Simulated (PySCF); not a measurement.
Consider C₃H₃N.

```csv
atom,x (Å),y (Å),z (Å)
C,0.2448,-0.1703,2.4830
N,0.1816,0.0890,1.3367
C,0.1209,0.4415,0.0119
C,-0.1827,-0.4179,-0.9634
H,0.3425,1.4948,-0.1875
H,-0.2137,-0.0727,-1.9977
H,-0.4017,-1.4665,-0.7515
```

Geometry: PBE0-D3(BJ)/def2-SVP.

Computed with PBE0/pcSseg-1, SCF density, gas phase, non-relativistic in PySCF.

> Predict the electron density and electron localisation function between the atoms.

C–N (1.18 Å): the density is about 3.3 e/Å³ at the midpoint; the ELF peaks at about 0.85 between the atoms: a short, multiple covalent bond.
C–C (1.33 Å): ρ is about 2.3 e/Å³ halfway; the ELF peaks at about 0.95 between the atoms (a short, multiple covalent bond).
C–H (1.09 Å): ρ at the midpoint is about 2 e/Å³; the ELF climbs to about 1 towards the hydrogen, as it does in any bond to H; an ordinary covalent bond to hydrogen.

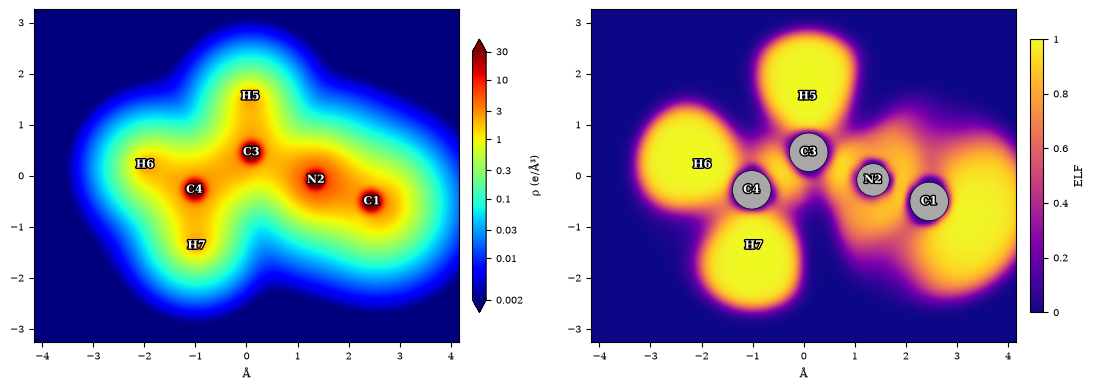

Computed electron density and electron localisation function on the molecular plane, in this order. Grey discs cover the atomic cores in the ELF map. 

Cost: the PBE0/pcSseg-1 NMR shielding run behind this (7 atoms in its input) needed 4.9 s of wall time on one thread of Arm Neoverse V1, with a peak memory of 0.4 GiB. The host was shared with other jobs, which can slow a run.
